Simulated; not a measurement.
# K₂Na₂Ca₂Mg₉Al₄Fe₂Si₁₅O₅₁ glass: a cell of the computed structure

A K₂Na₂Ca₂Mg₉Al₄Fe₂Si₁₅O₅₁ glass at 2.80 g/cm³. 87 atoms were melted at 3000 K with Guillot and Sator's pair potential (2007) with the boron terms of Wang and co-workers (2018) and cooled to 300 K at 100 K/ps; the structure is a snapshot at 300 K. The frame is the periodic cell; solids at its faces reach over the edge.

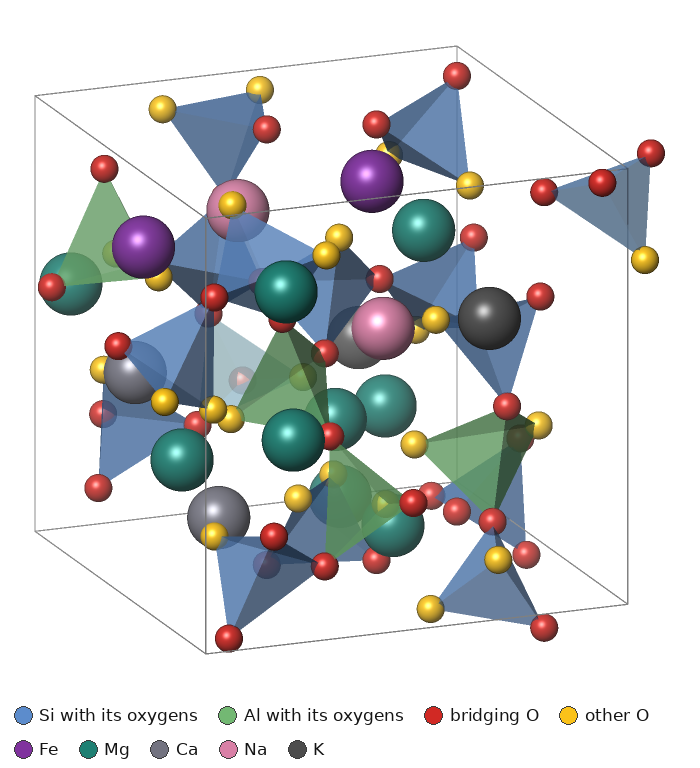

Each solid has a Si or Al atom inside and that atom's oxygens at its corners. 26 of the 51 oxygens (red) bridge: they belong to two or more such atoms. The other 25 (yellow) don't. Neighbouring polyhedra share one corner each, never an edge.

The run (SCF, PBE, spin-polarised, K2Na2Ca2Mg9Al4Fe2Si15O51, 87 atoms, k-mesh 1×1×1, cutoff 420 eV) took 53 s on 8 threads of Arm Neoverse V2, shared host.
